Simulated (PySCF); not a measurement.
**C$_{5}$H$_{14}$NPSi$_{2}$: density, localisation and related maps**

| atom | x (Å) | y (Å) | z (Å) |
| --- | --- | --- | --- |
| N | -2.3960 | 0.2092 | 1.9907 |
| Si | -1.6479 | -0.1266 | 0.4663 |
| P | -3.3686 | -0.8994 | -0.7735 |
| C | -0.2728 | -1.4863 | 0.4572 |
| C | 0.7805 | -1.0982 | -0.5823 |
| C | 1.2510 | 0.3356 | -0.3893 |
| C | 2.4815 | 0.5517 | 0.4500 |
| C | 2.5505 | 0.7342 | -1.0307 |
| Si | -0.2039 | 1.5485 | -0.2579 |
| H | -3.2170 | -0.3065 | 2.2638 |
| H | -1.8299 | 0.4187 | 2.7961 |
| H | -3.9150 | 0.3512 | -0.9881 |
| H | -2.6683 | -0.8594 | -1.9651 |
| H | 0.1986 | -1.5379 | 1.4407 |
| H | -0.6582 | -2.4825 | 0.2355 |
| H | 1.6331 | -1.7824 | -0.5306 |
| H | 0.3457 | -1.1975 | -1.5834 |
| H | 2.5359 | 1.4303 | 1.0757 |
| H | 2.9676 | -0.3131 | 0.8796 |
| H | 3.0810 | -0.0066 | -1.6128 |
| H | 2.6476 | 1.7369 | -1.4197 |
| H | -0.4495 | 2.1668 | -1.5705 |
| H | 0.1494 | 2.6403 | 0.6583 |

Geometry: GFN2-xTB.

Computed with PBE0/pcSseg-1, SCF density, gas phase, non-relativistic in PySCF 2.14.0.

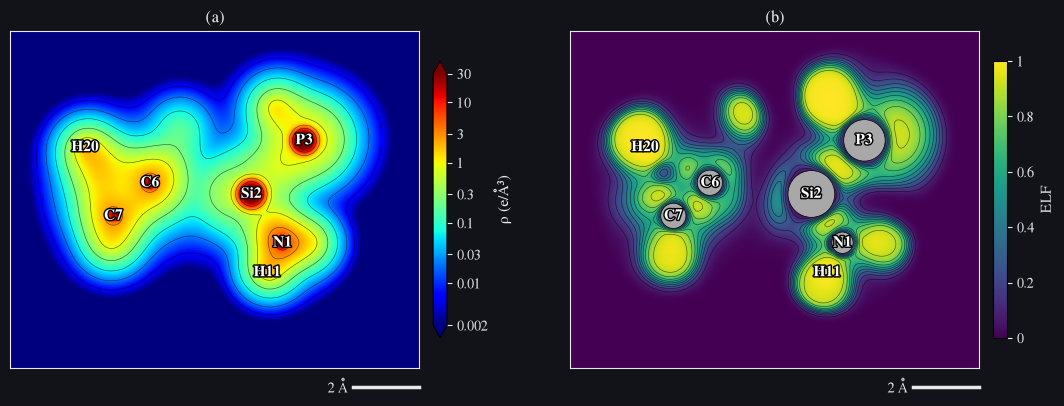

Figure 1. (a) total electron density; (b) ELF on the plane of atoms N1, Si2 and P3. Grey discs cover the atomic cores in the ELF map.

**Interpret the plot.**

The plane passes through N, Si, P, C and H nuclei. C–C (1.51 Å): ρ is about 1.6 e/Å³ halfway; the ELF peaks at about 0.85 between the atoms; a covalent bond. Si–N (1.73 Å): the density is about 1.1 e/Å³ at the midpoint; the ELF peaks at about 0.90 between the atoms, as expected for a shared but strongly polarised pair. Si–P (2.26 Å): the density is about 0.73 e/Å³ at the midpoint, with its minimum of 0.63 e/Å³ about 0.8 Å from Si; the ELF peaks at about 0.95 between the atoms (a covalent bond). N–H (1.01 Å): ρ is about 2.8 e/Å³ halfway; the ELF climbs to about 1 towards the hydrogen, as it does in any bond to H: a covalent bond by its length. The ELF also peaks beside P3, away from the bonds: lone-pair regions.

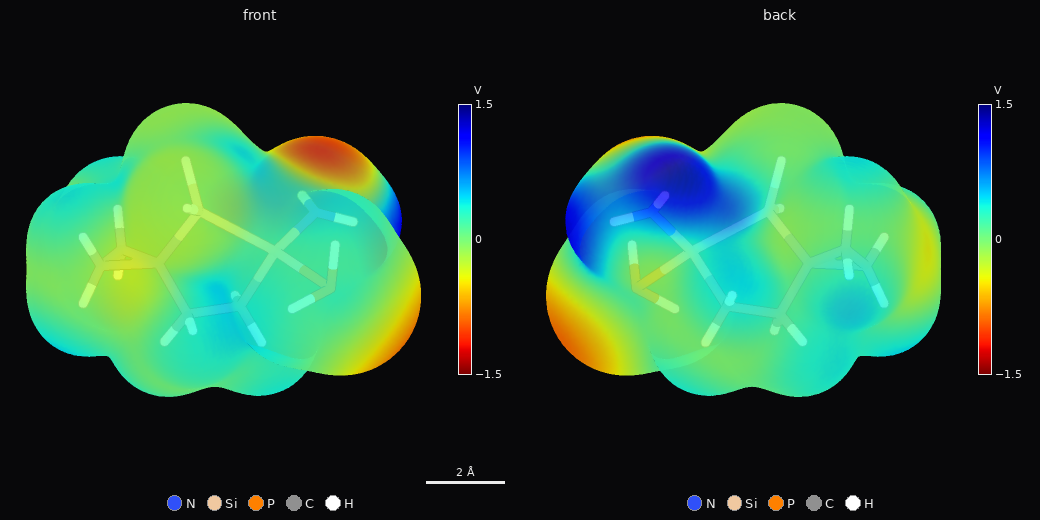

Figure 2. The molecular electrostatic potential painted on the density surface at 0.001 e/bohr³, seen from the front and from behind; red is negative and blue positive.

**Describe the electrostatic potential map.**

The most negative region (about −1.0 V) lies over N1, the most positive (about +1.3 V) over H11. N1 is a likely acceptor of a hydrogen bond.

**What dipole moment does the calculation give?**

Its dipole moment is 1.22 D.

Run time: the PBE0/pcSseg-1 NMR shielding run behind this (23 atoms in its input) took 58 s of wall time on one thread of Intel Xeon 6975P-C, with a peak memory of 1.1 GiB. The host was shared with other jobs.
